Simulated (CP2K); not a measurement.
# C3H2F4 (2,3,3,3-tetrafluoropropene): revPBE-D3(BJ)/TZV2P-MOLOPT-PBE-GTH (core potential)

What is the energy change on altering one bond length of C3H2F4 (2,3,3,3-tetrafluoropropene) at revPBE-D3(BJ)/TZV2P-MOLOPT-PBE-GTH (core potential)? 

Program for the calculation: CP2K 2026.2.

1 further run of the same task is left out (set aside as unsound or not needed).

## (1) The structure to begin with

The species is C3H2F4 (9 atoms), meant as a singlet with charge 0. SMILES: `C=C(F)C(F)(F)F`. Geometry: relaxed at PBE0-D4/def2-TZVP.

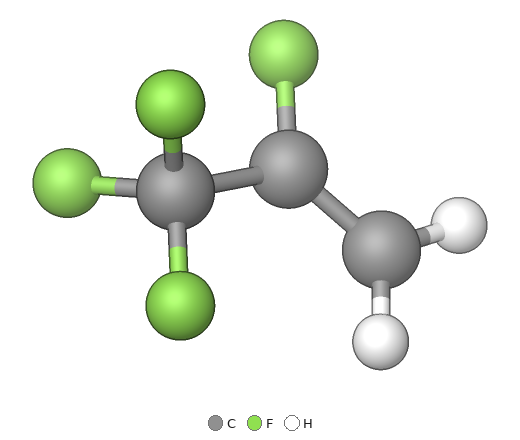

The structure, seen from a chosen angle (carbon grey, fluorine green, hydrogen white).

## (2) A single-point energy at revPBE-D3(BJ)/TZV2P-MOLOPT-PBE-GTH (core potential)

The input, molecule.xyz:

```xyz
9

C      0.141300    -0.942200     1.073600
C     -0.034700    -0.525700    -0.161700
F     -0.225800    -1.353100    -1.186000
C     -0.050500     0.909300    -0.615200
F     -1.218900     1.216800    -1.184200
F      0.143300     1.739700     0.407600
F      0.905600     1.134000    -1.519800
H      0.136100    -1.999400     1.302000
H      0.292200    -0.225700     1.866800
```

The input, run.inp:

```
&GLOBAL
 PROJECT run
 RUN_TYPE ENERGY
 PRINT_LEVEL MEDIUM
&END GLOBAL

&FORCE_EVAL
 METHOD QS
 &DFT
  BASIS_SET_FILE_NAME BASIS_MOLOPT_UZH
  POTENTIAL_FILE_NAME POTENTIAL_UZH
  &QS
   METHOD GPW
   EPS_DEFAULT 1.0E-10
  &END QS
  &MGRID
   CUTOFF 400
   REL_CUTOFF 50
   NGRIDS 4
  &END MGRID
  ! isolated system
  &POISSON
   PERIODIC NONE
   POISSON_SOLVER MULTIPOLE
  &END POISSON
  &SCF
   SCF_GUESS ATOMIC
   EPS_SCF 1.0E-06
   MAX_SCF 100
   ADDED_MOS 3
   &DIAGONALIZATION
    ALGORITHM STANDARD
   &END DIAGONALIZATION
   &MIXING
    METHOD BROYDEN_MIXING
    ALPHA 0.3
    NBUFFER 8
   &END MIXING
  &END SCF
  &XC
   &XC_FUNCTIONAL
    &PBE
     PARAMETRIZATION REVPBE
    &END PBE
   &END XC_FUNCTIONAL
   &VDW_POTENTIAL
    POTENTIAL_TYPE PAIR_POTENTIAL
    &PAIR_POTENTIAL
     TYPE DFTD3(BJ)
     PARAMETER_FILE_NAME dftd3.dat
     REFERENCE_FUNCTIONAL revPBE
     R_CUTOFF 15
    &END PAIR_POTENTIAL
   &END VDW_POTENTIAL
  &END XC
  ! extra output
  &PRINT
   &MOMENTS
    PERIODIC F
    REFERENCE COM
    MAX_MOMENT 1
   &END MOMENTS
   &MO ON
    ENERGIES T
    OCCUPATION_NUMBERS T
    NDIGITS 6
    &EACH
     QS_SCF 0
    &END EACH
    ADD_LAST NUMERIC
   &END MO
   &HIRSHFELD OFF
   &END HIRSHFELD
  &END PRINT
 &END DFT
 &SUBSYS
  ! box in angstrom
  &CELL
   ABC 9.1 10.7 10.4
   PERIODIC NONE
  &END CELL
  &TOPOLOGY
   COORD_FILE_NAME molecule.xyz
   COORD_FILE_FORMAT XYZ
   &CENTER_COORDINATES
   &END CENTER_COORDINATES
  &END TOPOLOGY
  &KIND C
   BASIS_SET TZV2P-MOLOPT-PBE-GTH-q4
   POTENTIAL GTH-PBE-q4
  &END KIND
  &KIND F
   BASIS_SET TZV2P-MOLOPT-PBE-GTH-q7
   POTENTIAL GTH-PBE-q7
  &END KIND
  &KIND H
   BASIS_SET TZV2P-MOLOPT-PBE-GTH-q1
   POTENTIAL GTH-PBE-q1
  &END KIND
 &END SUBSYS
&END FORCE_EVAL
```

Launch:

```console
$ OMP_NUM_THREADS=1 cp2k.psmp -i run.inp -o run.out
```

The log of the run:

```text
CP2K| version string:                                       CP2K version 2026.2
[...]
 GLOBAL| Method name                                                        CP2K
[...]
 GLOBAL| Run type                                                         ENERGY
[...]
 DFT| Spin restricted Kohn-Sham (RKS) calculation                            RKS
 DFT| Multiplicity                                                             1
[...]
 DFT| Charge                                                                   0
[...]
 FUNCTIONAL| PBE:
[...]
 QS| Method:                                                                 GPW
[...]
 QS| Density cutoff [a.u.]:                                                200.0
[...]
 QS| Relative density cutoff [a.u.]:                                        25.0
[...]
                             - Atoms:                                          9
[...]
                             - Spherical basis functions:                    231
[...]
 Number of electrons:                                                         42
[...]
     1 NoMix/Diag. 0.30E+00    1.1     0.80397555      -115.3688911697 -1.15E+02
[...]
    20 Broy./Diag. 0.30E+00    1.5     0.00000096      -115.3228418058  1.12E-05
  *** SCF run converged in    20 steps ***
[...]
  Overlap energy of the core charge distribution:               0.00000219918555
  Self energy of the core charge distribution:               -300.22087329933623
  Core Hamiltonian energy:                                     86.26187763777725
  Hartree energy:                                             123.38149634285269
  Exchange-correlation energy:                                -24.73037825264492
  Dispersion energy:                                           -0.01496643360403
  Total energy:                                              -115.32284180576973
[...]
                     Mulliken Population Analysis
 #  Atom  Element  Kind  Atomic population                           Net charge
       1     C        1          4.018747                             -0.018747
       2     C        1          3.621923                              0.378077
       3     F        2          7.305069                             -0.305069
       4     C        1          3.245630                              0.754370
       5     F        2          7.267855                             -0.267855
       6     F        2          7.261703                             -0.261703
       7     F        2          7.268086                             -0.268086
       8     H        3          0.997832                              0.002168
       9     H        3          1.013156                             -0.013156
 # Total charge                             42.000000                 -0.000000
[...]
  Dipole moment [Debye]
    X=  0.2292220E+00 Y= -0.9592779E+00 Z=  0.1698620E+01  Total=      1.9641958
 ENERGY| Total FORCE_EVAL ( QS ) energy [hartree]           -115.322841805769727
[...]
```

Run time: 29 s. Hardware: 1 thread of Arm Neoverse V2, shared host; peak memory 1.5 GiB.

## (3) The distorted shape, same level

The input, job.inp:

```
&GLOBAL
 PROJECT_NAME job
 RUN_TYPE ENERGY
 PRINT_LEVEL MEDIUM
&END GLOBAL

&FORCE_EVAL
 METHOD QS
 &DFT
  BASIS_SET_FILE_NAME BASIS_MOLOPT_UZH
  POTENTIAL_FILE_NAME POTENTIAL_UZH
  CHARGE 0
  MULTIPLICITY 1
  &QS
   METHOD GPW
   EPS_DEFAULT 1.0E-10
  &END QS
  &MGRID
   CUTOFF 400
   REL_CUTOFF 50
   NGRIDS 4
  &END MGRID
  &POISSON
   PERIODIC NONE
   POISSON_SOLVER MULTIPOLE
  &END POISSON
  &SCF
   SCF_GUESS ATOMIC
   EPS_SCF 1.0E-06
   MAX_SCF 40
   &OT ON
    MINIMIZER DIIS
    PRECONDITIONER FULL_SINGLE_INVERSE
   &END OT
   &OUTER_SCF
    EPS_SCF 1.0E-06
    MAX_SCF 10
   &END OUTER_SCF
  &END SCF
  &XC
   &XC_FUNCTIONAL
    &PBE
     PARAMETRIZATION REVPBE
    &END PBE
   &END XC_FUNCTIONAL
   &VDW_POTENTIAL
    POTENTIAL_TYPE PAIR_POTENTIAL
    &PAIR_POTENTIAL
     TYPE DFTD3(BJ)
     PARAMETER_FILE_NAME dftd3.dat
     REFERENCE_FUNCTIONAL revPBE
     R_CUTOFF 15
    &END PAIR_POTENTIAL
   &END VDW_POTENTIAL
  &END XC
  &PRINT
   &MOMENTS
    PERIODIC F
    REFERENCE COM
    MAX_MOMENT 1
   &END MOMENTS
   &MO_CUBES
    NLUMO 5
    NHOMO -1
    WRITE_CUBE F
   &END MO_CUBES
   &HIRSHFELD OFF
   &END HIRSHFELD
  &END PRINT
 &END DFT
 &SUBSYS
  &CELL
   ABC [angstrom] 9.1 11.2 10.5
   PERIODIC NONE
  &END CELL
  &COORD
   C      0.146039    -1.372654     1.209635
   C     -0.029961    -0.956154    -0.025665
   F     -0.221061    -1.783554    -1.049965
   C     -0.050500     0.909300    -0.615200
   F     -1.218900     1.216800    -1.184200
   F      0.143300     1.739700     0.407600
   F      0.905600     1.134000    -1.519800
   H      0.140839    -2.429854     1.438035
   H      0.296939    -0.656154     2.002835
  &END COORD
  &TOPOLOGY
   &CENTER_COORDINATES
   &END CENTER_COORDINATES
  &END TOPOLOGY
  &KIND C
   BASIS_SET TZV2P-MOLOPT-PBE-GTH-q4
   POTENTIAL GTH-PBE-q4
  &END KIND
  &KIND F
   BASIS_SET TZV2P-MOLOPT-PBE-GTH-q7
   POTENTIAL GTH-PBE-q7
  &END KIND
  &KIND H
   BASIS_SET TZV2P-MOLOPT-PBE-GTH-q1
   POTENTIAL GTH-PBE-q1
  &END KIND
 &END SUBSYS
&END FORCE_EVAL
```

Launch:

```console
$ OMP_NUM_THREADS=1 cp2k.psmp job.inp > job.out
```

The log of the run:

```text
CP2K| version string:                                       CP2K version 2026.2
[...]
 GLOBAL| Method name                                                        CP2K
[...]
 GLOBAL| Run type                                                         ENERGY
[...]
 DFT| Spin restricted Kohn-Sham (RKS) calculation                            RKS
 DFT| Multiplicity                                                             1
[...]
 DFT| Charge                                                                   0
[...]
 FUNCTIONAL| PBE:
[...]
 QS| Method:                                                                 GPW
[...]
 QS| Density cutoff [a.u.]:                                                200.0
[...]
 QS| Relative density cutoff [a.u.]:                                        25.0
[...]
                             - Atoms:                                          9
[...]
                             - Spherical basis functions:                    231
[...]
 Number of electrons:                                                         42
[...]
     1 OT DIIS     0.80E-01    1.1     0.09930655      -111.7183328357 -1.12E+02
[...]
     4 OT DIIS     0.80E-01    1.1     0.00000046      -115.2795107809 -1.41E-09
  *** SCF run converged in     4 steps ***
[...]
  Overlap energy of the core charge distribution:               0.00000218317217
  Self energy of the core charge distribution:               -300.22087329933623
  Core Hamiltonian energy:                                     85.79800971624154
  Hartree energy:                                             123.74357071368527
  Exchange-correlation energy:                                -24.58645585294769
  Dispersion energy:                                           -0.01376424172187
  Total energy:                                              -115.27951078090680
[...]
                     Mulliken Population Analysis
 #  Atom  Element  Kind  Atomic population                           Net charge
       1     C        1          4.049527                             -0.049527
       2     C        1          3.696463                              0.303537
       3     F        2          7.270670                             -0.270670
       4     C        1          3.265419                              0.734581
       5     F        2          7.239041                             -0.239041
       6     F        2          7.239776                             -0.239776
       7     F        2          7.239228                             -0.239228
       8     H        3          1.004358                             -0.004358
       9     H        3          0.995516                              0.004484
 # Total charge                             42.000000                 -0.000000
[...]
  Dipole moment [Debye]
    X=  0.1954557E+00 Y= -0.7974940E+00 Z=  0.1450161E+01  Total=      1.6664836
[...]
 HOMO - LUMO gap [eV] :    5.763109
 ENERGY| Total FORCE_EVAL ( QS ) energy [hartree]           -115.279510780906804
[...]
```

It took 52 s on 1 thread of Arm Neoverse V2, shared host; peak memory 0.85 GiB.

## (4) Outcome

At revPBE-D3(BJ)/TZV2P-MOLOPT-PBE-GTH (core potential):

```
                                                         quantity          value
                                        first shape: total energy  -115.32284 Eh
                                       first shape: dipole moment         1.96 D
                                         first shape: HOMO energy       -7.17 eV
                                         first shape: LUMO energy       -1.66 eV
                                       first shape: HOMO–LUMO gap        5.51 eV
                                   first shape: dispersion energy  -39.29 kJ/mol
                                    distorted shape: total energy  -115.27951 Eh
                                   distorted shape: dipole moment         1.67 D
                                     distorted shape: HOMO energy       -6.96 eV
                                     distorted shape: LUMO energy       -1.20 eV
                                   distorted shape: HOMO–LUMO gap        5.76 eV
                               distorted shape: dispersion energy  -36.14 kJ/mol
energy change with the C2–C4 bond stretched from 1.505 to 1.956 Å       1.179 eV
```

What this shows: With the C2–C4 bond stretched from 1.505 to 1.956 Å the energy rises by 1.18 eV (27 kcal/mol). The first shape isn't relaxed at this level, so the change isn't measured from a minimum.
